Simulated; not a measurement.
A series of calculations on AlH3F

Part 1: Relaxation

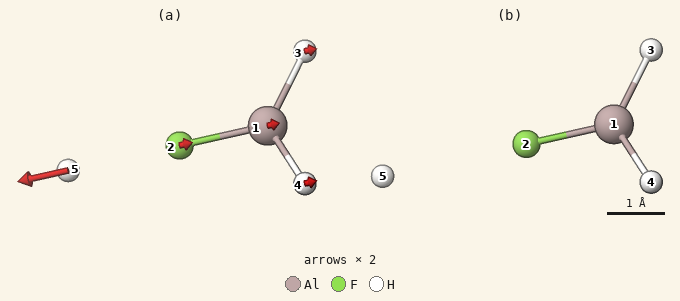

The structure of AlH$_{3}$F (multiplicity 2) before (left) and after (right) a relaxation, at one scale. The red arrows give the displacements, 2 times their true length.

Style: ball-and-stick. Shown from a free direction.

The run was meant to prepare an end point of a later path (reaction) calculation, from a guessed geometry; whether the relaxed structure still is that end point isn't judged here.

Level of theory: UKS B3LYP/def2-SVP. Set-up: collinear spin; force threshold 0.03 eV/Å; at most 50 steps.

Question: What changed between the two?

Answer: Over 5 geometry steps the energy falls by 4.70 kJ/mol. The largest force component goes from 0.45 to 0.0025 eV/Å. H5 moves most after the best rigid fit: 0.49 Å. Largest moves by element: H 0.49 Å, F 0.13 Å, Al 0.12 Å. Some distances before and after: Al1–F2 1.681 → 1.670 Å.

Part 2: Relaxation

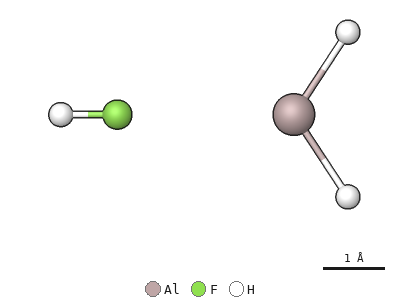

This is the input geometry for a relaxation of AlH$_{3}$F (multiplicity 2). A ball-and-stick model, seen face on.

The run was meant to prepare an end point of a later path (reaction) calculation, from a guessed geometry; whether the relaxed structure still is that end point isn't judged here.

Computed with UKS B3LYP/def2-SVP.

Input file:
```yaml
crystal:
  periodic: [false, false, false]
  atoms:
    - { symbol: Al, position_ang: [0.0, 0.0, -0.28161] }
    - { symbol: F, position_ang: [0.0, 0.0, 2.614849] }
    - { symbol: H, position_ang: [1.351389, 0.0, -1.167691] }
    - { symbol: H, position_ang: [-1.351389, 0.0, -1.167691] }
    - { symbol: H, position_ang: [0.0, 0.0, 3.542144] }
magnetization:
  spin_polarized: true
  initial_magnetization: 1
basis:
  gaussian: { orbitals: def2-SVP }
hamiltonian:
  xc: b3lyp
relax:
  f_tol: 0.03
  max_steps: 50
```

Run as
```bash
dft run input.yaml --threads 1 --pin off --max-ram 2048MiB --backend cpu --events-out ev --progress --plain --runs-dir out
```

What does the optimiser find from here?

Answer. After 4 accepted moves (5 points after the start) the energy has fallen by 1.44 kcal/mol. Largest force component: 0.32 eV/Å at the start, 0.00018 eV/Å at the end. The line search rejected the trial step at point 4 of the run, counted from 0. The largest moves after the best rigid fit, 0.40 Å, are those of F2 and H5. Largest moves by element: F 0.40 Å, H 0.39 Å, Al 0.29 Å. Some distances before and after: Al1–H3 1.616 → 1.610 Å. Among the angles between lasting bonds that change: H3–Al1–H4 113.5° → 116.4°. Cost: 6.2 s on 1 thread of Intel(R) Xeon(R) Platinum 8488C (Sapphire Rapids) (shared host), peak memory 0.13 GiB.

The structure at the end:

```xyz
5

Al    0.0000    0.0000   -0.5706
F     0.0000    0.0000    3.0110
H     1.3681    0.0000   -1.4186
H    -1.3681    0.0000   -1.4186
H     0.0000    0.0000    3.9369
```

After the run, drawn alike:

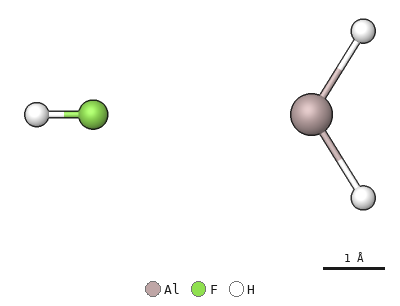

Limits of the set-up: the start holds two separate molecules, 2.9 Å apart at their closest, whose relative position is a soft coordinate and is computed without a dispersion correction.

Part 3: Path

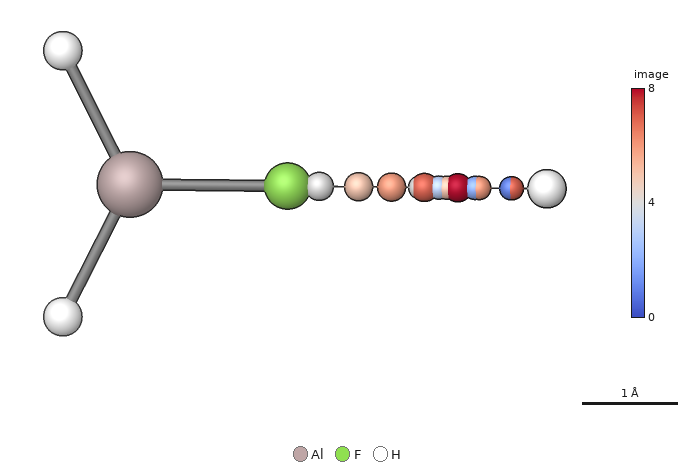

NEB run on AlH3F (multiplicity 2), made up at the start of AlH2F and H. Images are numbered from 0 (start) to 8 (end). The start is drawn whole; smaller spheres mark the moving atoms (F, H) in the later images, joined by lines and coloured by the number of the image. The picture is a ball-and-stick view, seen at a tilt.

Theory: UKS B3LYP/def2-SVP.

The input:
```yaml
crystal:
  periodic: [false, false, false]
  atoms:
    - { symbol: Al, position_ang: [0.0, 0.0, -0.225206] }
    - { symbol: F, position_ang: [0.0, 0.0, 1.445002] }
    - { symbol: H, position_ang: [1.4061, 0.0, -0.936476] }
    - { symbol: H, position_ang: [-1.4061, 0.0, -0.936476] }
    - { symbol: H, position_ang: [0.0, 0.0, 4.193155] }
magnetization:
  spin_polarized: true
  initial_magnetization: 1
basis:
  gaussian: { orbitals: def2-SVP }
hamiltonian:
  xc: b3lyp
neb:
  order_check: false
  images: 7
  f_tol: 0.05
  max_iterations: 60
  final_atoms:
    - { symbol: Al, position_ang: [0.0, 0.0, -0.5706426] }
    - { symbol: F, position_ang: [0.0, 0.0, 3.0110304] }
    - { symbol: H, position_ang: [1.368112, 0.0, -1.4186306] }
    - { symbol: H, position_ang: [-1.368112, 0.0, -1.4186306] }
    - { symbol: H, position_ang: [0.0, 0.0, 3.9368724] }
  initial_path:
    images:
      - { positions_ang: [[0.0, 0.0, -0.225206], [0.0, 0.0, 1.445002], [1.4061, 0.0, -0.936476], [-1.4061, 0.0, -0.936476], [0.0, 0.0, 4.193155]] }
      - { positions_ang: [[0.0, 0.0, -0.16890455], [0.0, 0.0, 1.56875145], [1.392325, 0.0, -0.89735705], [-1.392325, 0.0, -0.89735705], [0.0, 0.0, 3.9348662]] }
      - { positions_ang: [[0.0, 0.0, -0.1126031], [0.0, 0.0, 1.6925009], [1.37855, 0.0, -0.8582381], [-1.37855, 0.0, -0.8582381], [0.0, 0.0, 3.6765774]] }
      - { positions_ang: [[0.0, 0.0, -0.05630165], [0.0, 0.0, 1.81625035], [1.364775, 0.0, -0.81911915], [-1.364775, 0.0, -0.81911915], [0.0, 0.0, 3.4182886]] }
      - { positions_ang: [[0.0, 0.0, -2.0e-07], [0.0, 0.0, 1.9399998], [1.351, 0.0, -0.7800002], [-1.351, 0.0, -0.7800002], [0.0, 0.0, 3.1599998]] }
      - { positions_ang: [[0.0, 0.0, -0.1426608], [0.0, 0.0, 2.20775745], [1.355278, 0.0, -0.9396578], [-1.355278, 0.0, -0.9396578], [0.0, 0.0, 3.35421795]] }
      - { positions_ang: [[0.0, 0.0, -0.2853214], [0.0, 0.0, 2.4755151], [1.359556, 0.0, -1.0993154], [-1.359556, 0.0, -1.0993154], [0.0, 0.0, 3.5484361]] }
      - { positions_ang: [[0.0, 0.0, -0.427982], [0.0, 0.0, 2.74327275], [1.363834, 0.0, -1.258973], [-1.363834, 0.0, -1.258973], [0.0, 0.0, 3.74265425]] }
      - { positions_ang: [[0.0, 0.0, -0.5706426], [0.0, 0.0, 3.0110304], [1.368112, 0.0, -1.4186306], [-1.368112, 0.0, -1.4186306], [0.0, 0.0, 3.9368724]] }
```

Run as
```bash
dft run input.yaml --threads 1 --pin off --max-ram 2048MiB --backend cpu --events-out ev --progress --plain --runs-dir out
```

### Describe the path and its energy.

Breaking: Al–F (1.67 → 3.58 Å). Forming: F–H (2.75 → 0.93 Å). The energy climbs by 150.8 kJ/mol to image 4 and then falls by 55.4 kJ/mol, so the end point sits at +95.4 kJ/mol. The band converged in 11 iterations. The largest component of the band force went from 4.9 to 0.02 eV/Å. The climbing image converged on the top of the path. Its vibrational analysis gives 3 imaginary modes over 30i cm⁻¹, so it isn't confirmed as a transition state.

Limits of the set-up: the start holds two separate molecules, 2.7 Å apart at their closest, whose relative position is a soft coordinate and is computed without a dispersion correction.

Cost: 78 s on 1 thread of Intel(R) Xeon(R) Platinum 8488C (Sapphire Rapids), on a shared host, peak memory 0.13 GiB.
